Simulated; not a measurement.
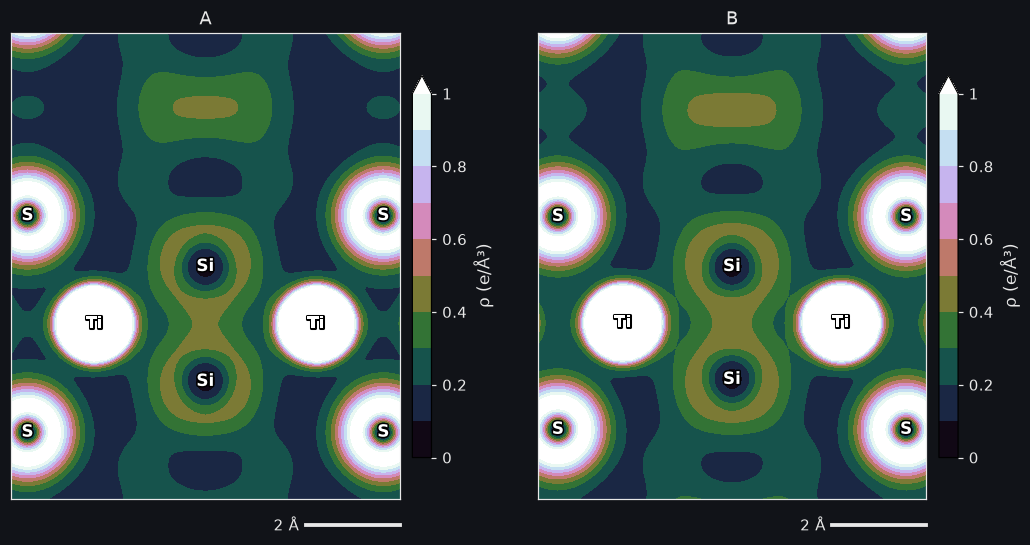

Ti$_{5}$Si$_{2}$S. The valence charge density (pseudo) of two cells that differ in size, on the (110) plane of each (indices in the axes of the calculation cell), at one length scale and on one colour scale: A has 15.9 Å³ an atom and B 15.0.

Space group I4/mcm; a generated structure, not necessarily the stable one; computed without spin polarisation.

Level of theory: DFT PBE, scalar-relativistic, plane waves, PAW.

Question: What does the compression do to the bonding and the properties?

Answer: From the larger cell to the smaller, the shortest Ti–S contact goes from 2.71 to 2.65 Å, and the density at its midpoint from 0.24 to 0.27 e/Å³; Si–Si goes from 2.44 to 2.40 Å, and the density at its midpoint from 0.42 to 0.45 e/Å³; the pressure goes from −7 to 0.0 GPa.

Of two timed runs behind this (inputs of 16 atoms), the shorter needed 4.4 min of wall time and the longer 6.4 min, on one thread of Intel Xeon Platinum 8488C (Sapphire Rapids). The hosts were shared, so the times are rough. The program was a development build.
